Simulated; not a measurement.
# The potential across H₂S on 2H-MoS₂, hollow site

H₂S on 2H-MoS₂, hollow site between vacuum on both sides (r²SCAN-D4, 6 × 6 k-points in the plane). The curve is the electrostatic potential energy of an electron, averaged over planes parallel to the surface; zero is the valence edge.

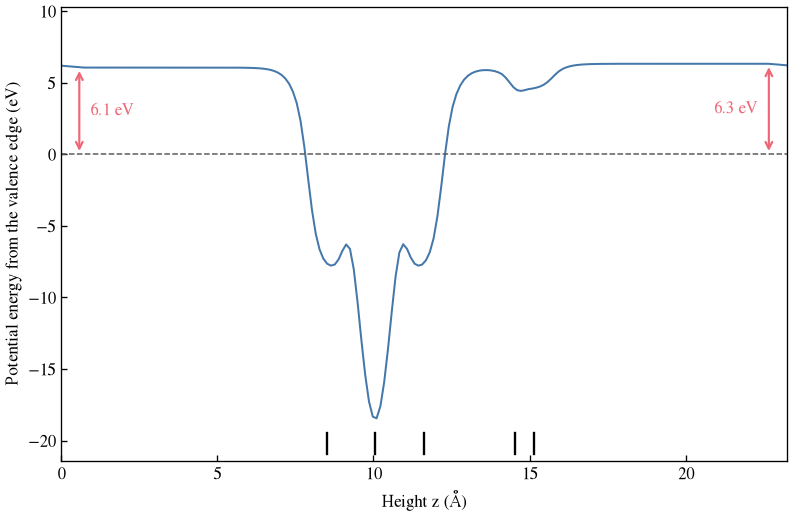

Away from the layers the potential is flat, and its height above the valence edge is the ionisation energy: 6.3 eV on the upper face and 6.1 eV on the lower one. The difference of 0.2 eV is the step that the slab's dipole makes between its two sides. The ticks at the foot mark the five atomic layers, 6.6 Å from the first to the last. Near the atoms the curve depends on how their cores are smoothed; only its flat parts count here.

Unless a measurement is named, the values are calculated.

The run (SCF and DOS, r2SCAN-D4, Mo9H2S19, 30 atoms, k-mesh 6×6×1, cutoff 600 eV) took 23 min on 4 threads of Arm Neoverse V1, shared host.
